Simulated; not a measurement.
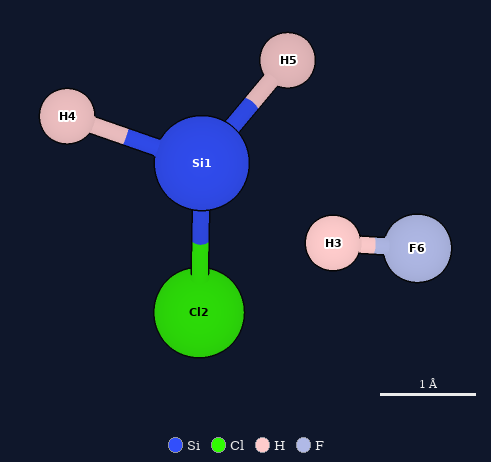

*The structure as given in the input (ball-and-stick view, seen at a tilt; atoms are numbered from 1 in the order of the input).*

Bond lengths as drawn: Cl–Si 2.06 Å, F–H 0.95 Å and H–Si 1.51 Å.

## Run report: SiH₃ClF, nudged elastic band (part 1 of 2)

System: SiH₃ClF, multiplicity 2.
Method: UKS LDA/def2-SVP.

The run did not end well. It belongs to a series of runs on one base structure; here: band between the two ends.

**Input**
```yaml
crystal:
  periodic: [false, false, false]
  atoms:
    - { symbol: Si, position_ang: [-0.238743, 0.18268, 0.303767] }
    - { symbol: Cl, position_ang: [-1.980829, 0.15012, 1.393399] }
    - { symbol: H, position_ang: [1.281675, 0.273204, 1.984333] }
    - { symbol: H, position_ang: [-0.420743, 1.154578, -0.837779] }
    - { symbol: H, position_ang: [0.06571, -1.204273, -0.195383] }
    - { symbol: F, position_ang: [1.29433, -0.556309, 2.453063] }
magnetization:
  spin_polarized: true
  initial_magnetization: 1
basis:
  gaussian: { orbitals: def2-SVP }
hamiltonian:
  xc: lda
neb:
  order_check: false
  images: 7
  f_tol: 0.03
  max_iterations: 60
  final_atoms:
    - { symbol: Si, position_ang: [-0.14941794, -0.00842828, 0.89762698] }
    - { symbol: Cl, position_ang: [-2.20134945, -0.11408167, 1.09567431] }
    - { symbol: H, position_ang: [1.6277581, 0.09205524, 0.3168502] }
    - { symbol: H, position_ang: [0.08444255, 1.31810197, 0.22094341] }
    - { symbol: H, position_ang: [0.21245133, -1.27461095, 0.16406991] }
    - { symbol: F, position_ang: [0.42751541, -0.01303631, 2.4062352] }
  initial_path:
    images:
      - { positions_ang: [[-0.238743, 0.18268, 0.303767], [-1.980829, 0.15012, 1.393399], [1.281675, 0.273204, 1.984333], [-0.420743, 1.154578, -0.837779], [0.06571, -1.204273, -0.195383], [1.29433, -0.556309, 2.453063]] }
      - { positions_ang: [[-0.118531, 0.18087355, 0.24138441], [-1.59450537, 0.03362164, 1.6155982], [1.36451449, 0.3743787, 1.5039079], [-0.47645663, 1.1628318, -0.75616582], [0.09263974, -1.16260749, -0.33492367], [0.73373877, -0.5890982, 2.83159898]] }
      - { positions_ang: [[0.00168099, 0.17906709, 0.17900183], [-1.20818174, -0.08287673, 1.8377974], [1.44735399, 0.47555341, 1.0234828], [-0.53217025, 1.17108559, -0.67455264], [0.11956947, -1.12094197, -0.47446434], [0.17314754, -0.62188739, 3.21013495]] }
      - { positions_ang: [[0.12189299, 0.17726064, 0.11661924], [-0.82185811, -0.19937509, 2.05999659], [1.53019348, 0.57672811, 0.5430577], [-0.58788388, 1.17933939, -0.59293946], [0.14649921, -1.07927646, -0.614005], [-0.38744369, -0.65467659, 3.58867093]] }
      - { positions_ang: [[0.24210499, 0.17545418, 0.05423666], [-0.43553448, -0.31587345, 2.28219579], [1.61303298, 0.67790282, 0.0626326], [-0.64359751, 1.18759318, -0.51132628], [0.17342894, -1.03761094, -0.75354567], [-0.94803492, -0.68746578, 3.9672069]] }
      - { positions_ang: [[0.14422425, 0.12948357, 0.26508424], [-0.87698822, -0.26542551, 1.98556542], [1.61671426, 0.53144092, 0.126187], [-0.46158749, 1.22022038, -0.32825885], [0.18318454, -1.09686094, -0.52414178], [-0.60414734, -0.51885842, 3.57696397]] }
      - { positions_ang: [[0.04634352, 0.08351295, 0.47593182], [-1.31844197, -0.21497756, 1.68893505], [1.62039554, 0.38497903, 0.1897414], [-0.27957748, 1.25284757, -0.14519143], [0.19294014, -1.15611094, -0.29473788], [-0.26025976, -0.35025105, 3.18672105]] }
      - { positions_ang: [[-0.05153721, 0.03754233, 0.6867794], [-1.75989571, -0.16452961, 1.39230468], [1.62407682, 0.23851714, 0.2532958], [-0.09756746, 1.28547477, 0.03787599], [0.20269573, -1.21536095, -0.06533398], [0.08362783, -0.18164368, 2.79647812]] }
      - { positions_ang: [[-0.14941794, -0.00842828, 0.89762698], [-2.20134945, -0.11408167, 1.09567431], [1.6277581, 0.09205524, 0.3168502], [0.08444255, 1.31810197, 0.22094341], [0.21245133, -1.27461095, 0.16406991], [0.42751541, -0.01303631, 2.4062352]] }
```

Machine: 1 thread of AMD EPYC (Zen 3), 32 GiB of memory available, shared host.

Launch command:
```bash
dft run input.yaml --threads 1 --pin off --max-ram 2048MiB --backend cpu --events-out ev --progress --plain --runs-dir out
```

**Output**
```
Engine: dft, x86_64-unknown-linux-gnu
Functional definition: SPW92
  exchange = slater_x
  correlation = pw_c
713 factors; their error is unknown
mean field evaluation 1: about -23064.8103 eV, gradient 2.2e1 eV
mean field evaluation 2: about -23059.5382 eV, gradient 4.6e1 eV
mean field evaluation 4: about -23066.4747 eV, gradient 9.2e-1 eV
mean field evaluation 8: about -23066.4797 eV, gradient 4.4e-2 eV
mean field evaluation 16: about -23066.4266 eV, gradient 4.5e-5 eV
mean field -23066.42657537 eV, -847.6755416594 hartree, gradient 4.5e-5 eV, S^2 0.750778; 0 other end points of the search recorded, 0 dependent functions left out
the calculation of the forces begins
reference -23066.42660100 eV, -847.6755426013 hartree; 22, 21 occupied and 43, 44 virtual orbitals, 713 factors
713 factors; their error is unknown
mean field evaluation 32: about -23066.9281 eV, gradient 3.5e-5 eV
mean field -23066.92810331 eV, -847.6939724711 hartree, gradient 3.5e-5 eV, S^2 0.751362; 0 other end points of the search recorded, 0 dependent functions left out
[... from here on the field's lines of each further geometry are left out, up to the last ...]
NEB iter   1: max|band force component| = 6.529e0 eV/Å  barrier→ = 3.9349 eV  barrier← = 4.4364 eV  Δτ_max = 0.2000 Å  (440 SCF iters)
NEB iter   2: max|band force component| = 4.098e0 eV/Å  barrier→ = 2.6536 eV  barrier← = 3.1551 eV  Δτ_max = 0.2000 Å  (237 SCF iters)
NEB iter   3: max|band force component| = 2.335e0 eV/Å  barrier→ = 2.3408 eV  barrier← = 2.8423 eV  Δτ_max = 0.2000 Å  (232 SCF iters)
NEB iter   4: max|band force component| = 1.518e0 eV/Å  barrier→ = 2.0982 eV  barrier← = 2.5998 eV  Δτ_max = 0.2000 Å  (226 SCF iters)
NEB iter   5: max|band force component| = 2.691e0 eV/Å  barrier→ = 1.9354 eV  barrier← = 2.4369 eV  Δτ_max = 0.1013 Å  (226 SCF iters)
NEB iter   6: max|band force component| = 7.400e-1 eV/Å  barrier→ = 1.8916 eV  barrier← = 2.3931 eV  Δτ_max = 0.2000 Å  (204 SCF iters)
NEB iter   7: max|band force component| = 9.332e-1 eV/Å  barrier→ = 1.8317 eV  barrier← = 2.3332 eV  Δτ_max = 0.2000 Å  (221 SCF iters)
NEB iter   8: max|band force component| = 1.890e0 eV/Å  barrier→ = 1.7410 eV  barrier← = 2.2425 eV  Δτ_max = 0.1009 Å  (222 SCF iters)
NEB iter   9: max|band force component| = 2.178e0 eV/Å  barrier→ = 1.7058 eV  barrier← = 2.2073 eV  Δτ_max = 0.1006 Å  (210 SCF iters)
NEB iter  10: max|band force component| = 1.203e0 eV/Å  barrier→ = 1.6738 eV  barrier← = 2.1753 eV  Δτ_max = 0.2000 Å  (210 SCF iters)
NEB iter  11: max|band force component| = 1.313e0 eV/Å  barrier→ = 1.6389 eV  barrier← = 2.1404 eV  Δτ_max = 0.1019 Å  (227 SCF iters)
NEB iter  12: max|band force component| = 1.111e0 eV/Å  barrier→ = 1.7103 eV  barrier← = 2.2119 eV  Δτ_max = 0.1005 Å  (206 SCF iters)
NEB iter  13: max|band force component| = 1.049e0 eV/Å  barrier→ = 1.8410 eV  barrier← = 2.3426 eV  Δτ_max = 0.1005 Å  (207 SCF iters)
NEB iter  14: max|band force component| = 1.610e0 eV/Å  barrier→ = 1.9445 eV  barrier← = 2.4461 eV  Δτ_max = 0.1006 Å  (212 SCF iters)
NEB iter  15: max|band force component| = 1.817e0 eV/Å  barrier→ = 1.9573 eV  barrier← = 2.4588 eV  Δτ_max = 0.2000 Å  (214 SCF iters)
NEB iter  16: max|band force component| = 2.951e0 eV/Å  barrier→ = 1.7405 eV  barrier← = 2.2420 eV  Δτ_max = 0.1006 Å  (228 SCF iters)
NEB iter  17: max|band force component| = 1.376e0 eV/Å  barrier→ = 1.5449 eV  barrier← = 2.0464 eV  Δτ_max = 0.2000 Å  (214 SCF iters)
NEB iter  18: max|band force component| = 2.312e0 eV/Å  barrier→ = 1.0940 eV  barrier← = 1.5955 eV  Δτ_max = 0.1006 Å  (226 SCF iters)
NEB iter  19: max|band force component| = 2.073e0 eV/Å  barrier→ = 0.8661 eV  barrier← = 1.3677 eV  Δτ_max = 0.0506 Å  (217 SCF iters)
NEB iter  20: max|band force component| = 1.808e0 eV/Å  barrier→ = 0.7416 eV  barrier← = 1.2432 eV  Δτ_max = 0.0509 Å  (202 SCF iters)
NEB iter  21: max|band force component| = 1.536e0 eV/Å  barrier→ = 0.6219 eV  barrier← = 1.1234 eV  Δτ_max = 0.1013 Å  (203 SCF iters)
NEB iter  22: max|band force component| = 1.563e0 eV/Å  barrier→ = 0.2955 eV  barrier← = 0.7971 eV  Δτ_max = 0.2000 Å  (204 SCF iters)
NEB iter  23: max|band force component| = 2.533e0 eV/Å  barrier→ = 0.1615 eV  barrier← = 0.6631 eV  Δτ_max = 0.1019 Å  (213 SCF iters)
NEB iter  24: max|band force component| = 1.269e0 eV/Å  barrier→ = 0.1766 eV  barrier← = 0.6781 eV  Δτ_max = 0.2000 Å  (198 SCF iters)
NEB iter  25: max|band force component| = 1.661e0 eV/Å  barrier→ = 0.1731 eV  barrier← = 0.6746 eV  Δτ_max = 0.2000 Å  (208 SCF iters)
NEB iter  26: max|band force component| = 1.889e0 eV/Å  barrier→ = 0.1426 eV  barrier← = 0.6442 eV  Δτ_max = 0.2000 Å  (205 SCF iters)
NEB iter  27: max|band force component| = 1.870e0 eV/Å  barrier→ = 0.0397 eV  barrier← = 0.5412 eV  Δτ_max = 0.2000 Å  (207 SCF iters)
NEB iter  28: max|band force component| = 1.846e0 eV/Å  barrier→ = 0.1072 eV  barrier← = 0.6087 eV  Δτ_max = 0.2000 Å  (206 SCF iters)
NEB iter  29: max|band force component| = 1.840e0 eV/Å  barrier→ = 0.1350 eV  barrier← = 0.6365 eV  Δτ_max = 0.2000 Å  (203 SCF iters)
NEB iter  30: max|band force component| = 2.079e0 eV/Å  barrier→ = 0.1184 eV  barrier← = 0.6199 eV  Δτ_max = 0.2000 Å  (210 SCF iters)
NEB iter  31: max|band force component| = 1.852e0 eV/Å  barrier→ = 0.0595 eV  barrier← = 0.5611 eV  Δτ_max = 0.2000 Å  (195 SCF iters)
NEB iter  32: max|band force component| = 1.694e0 eV/Å  barrier→ = 0.2993 eV  barrier← = 0.8008 eV  Δτ_max = 0.2000 Å  (193 SCF iters)
NEB iter  33: max|band force component| = 1.553e0 eV/Å  barrier→ = 0.7010 eV  barrier← = 1.2026 eV  Δτ_max = 0.2000 Å  (195 SCF iters)
NEB iter  34: max|band force component| = 1.215e0 eV/Å  barrier→ = 1.0764 eV  barrier← = 1.5779 eV  Δτ_max = 0.2000 Å  (209 SCF iters)
NEB iter  35: max|band force component| = 1.122e0 eV/Å  barrier→ = 1.0823 eV  barrier← = 1.5839 eV  Δτ_max = 0.1980 Å  (209 SCF iters)
NEB iter  36: max|band force component| = 8.098e-1 eV/Å  barrier→ = 0.8656 eV  barrier← = 1.3672 eV  Δτ_max = 0.1993 Å  (205 SCF iters)
NEB iter  37: max|band force component| = 8.408e-1 eV/Å  barrier→ = 0.6479 eV  barrier← = 1.1494 eV  Δτ_max = 0.2000 Å  (199 SCF iters)
NEB iter  38: max|band force component| = 8.295e-1 eV/Å  barrier→ = 0.2954 eV  barrier← = 0.7969 eV  Δτ_max = 0.2000 Å  (194 SCF iters)
NEB iter  39: max|band force component| = 1.097e0 eV/Å  barrier→ = 0.0497 eV  barrier← = 0.5513 eV  Δτ_max = 0.1011 Å  (191 SCF iters)
NEB iter  40: max|band force component| = 4.975e-1 eV/Å  barrier→ = -0.0966 eV  barrier← = 0.4049 eV  CI = image 1  Δτ_max = 0.2000 Å  (189 SCF iters)
NEB iter  41: max|band force component| = 1.359e0 eV/Å  barrier→ = 0.0552 eV  barrier← = 0.5567 eV  CI = image 1  Δτ_max = 0.2000 Å  (191 SCF iters)
NEB iter  42: max|band force component| = 2.370e0 eV/Å  barrier→ = 0.4354 eV  barrier← = 0.9369 eV  CI = image 1  Δτ_max = 0.1965 Å  (180 SCF iters)
NEB iter  43: max|band force component| = 8.722e-1 eV/Å  barrier→ = 0.3964 eV  barrier← = 0.8979 eV  CI = image 1  Δτ_max = 0.2000 Å  (189 SCF iters)
NEB iter  44: max|band force component| = 1.454e0 eV/Å  barrier→ = 0.6035 eV  barrier← = 1.1051 eV  CI = image 1  Δτ_max = 0.0994 Å  (191 SCF iters)
NEB iter  45: max|band force component| = 5.560e-1 eV/Å  barrier→ = 0.5083 eV  barrier← = 1.0099 eV  CI = image 1  Δτ_max = 0.1969 Å  (177 SCF iters)
NEB iter  46: max|band force component| = 2.171e-1 eV/Å  barrier→ = 0.4901 eV  barrier← = 0.9916 eV  CI = image 1  Δτ_max = 0.1969 Å  (187 SCF iters)
NEB iter  47: max|band force component| = 2.692e-1 eV/Å  barrier→ = 0.4859 eV  barrier← = 0.9874 eV  CI = image 1  Δτ_max = 0.1007 Å  (185 SCF iters)
NEB iter  48: max|band force component| = 1.369e-1 eV/Å  barrier→ = 0.4812 eV  barrier← = 0.9827 eV  CI = image 1  Δτ_max = 0.1006 Å  (185 SCF iters)
NEB iter  49: max|band force component| = 1.134e-1 eV/Å  barrier→ = 0.4766 eV  barrier← = 0.9781 eV  CI = image 1  Δτ_max = 0.1003 Å  (187 SCF iters)
NEB iter  50: max|band force component| = 1.145e-1 eV/Å  barrier→ = 0.4715 eV  barrier← = 0.9730 eV  CI = image 1  Δτ_max = 0.1017 Å  (179 SCF iters)
NEB iter  51: max|band force component| = 3.120e-1 eV/Å  barrier→ = 0.4676 eV  barrier← = 0.9691 eV  CI = image 1  Δτ_max = 0.0506 Å  (187 SCF iters)
NEB iter  52: max|band force component| = 1.479e-1 eV/Å  barrier→ = 0.4648 eV  barrier← = 0.9664 eV  CI = image 1  Δτ_max = 0.1026 Å  (187 SCF iters)
NEB iter  53: max|band force component| = 1.403e-1 eV/Å  barrier→ = 0.4638 eV  barrier← = 0.9653 eV  CI = image 1  Δτ_max = 0.1006 Å  (184 SCF iters)
NEB iter  54: max|band force component| = 2.219e-1 eV/Å  barrier→ = 0.4632 eV  barrier← = 0.9647 eV  CI = image 1  Δτ_max = 0.0502 Å  (184 SCF iters)
NEB iter  55: max|band force component| = 1.248e-1 eV/Å  barrier→ = 0.4628 eV  barrier← = 0.9644 eV  CI = image 1  Δτ_max = 0.0503 Å  (181 SCF iters)
NEB iter  56: max|band force component| = 3.994e-2 eV/Å  barrier→ = 0.4627 eV  barrier← = 0.9642 eV  CI = image 1  Δτ_max = 0.1013 Å  (182 SCF iters)
NEB iter  57: max|band force component| = 1.323e-1 eV/Å  barrier→ = 0.4626 eV  barrier← = 0.9642 eV  CI = image 1  Δτ_max = 0.0502 Å  (186 SCF iters)
NEB iter  58: max|band force component| = 1.302e-1 eV/Å  barrier→ = 0.4626 eV  barrier← = 0.9641 eV  CI = image 1  Δτ_max = 0.0502 Å  (183 SCF iters)
NEB iter  59: max|band force component| = 9.721e-2 eV/Å  barrier→ = 0.4626 eV  barrier← = 0.9641 eV  CI = image 1  Δτ_max = 0.0496 Å  (182 SCF iters)
the calculation of the forces begins
reference -23066.80990726 eV, -847.6896288464 hartree; 22, 21 occupied and 43, 44 virtual orbitals, 713 factors
these checks for a lower state are left out or cut short: starts, cluster_reference, orbital_swaps, neighbouring_geometries, increment
713 factors; their error is unknown
mean field -23066.89502984 eV, -847.6927570437 hartree, gradient 1.6e-5 eV, S^2 0.750411; 0 other end points of the search recorded, 0 dependent functions left out
the calculation of the forces begins
reference -23066.89505880 eV, -847.6927581079 hartree; 22, 21 occupied and 43, 44 virtual orbitals, 713 factors
NEB iter  60: max|band force component| = 3.770e-2 eV/Å  barrier→ = 0.4626 eV  barrier← = 0.9641 eV  CI = image 1  Δτ_max = 0.0168 Å  (175 SCF iters)
```

Run time: the LDA/def2-SVP path search behind this (6 atoms in its input) lasted 6.8 min of wall time on one thread of AMD EPYC 7R43 (Zen 3). The machine was shared with other jobs. The program was a development build.
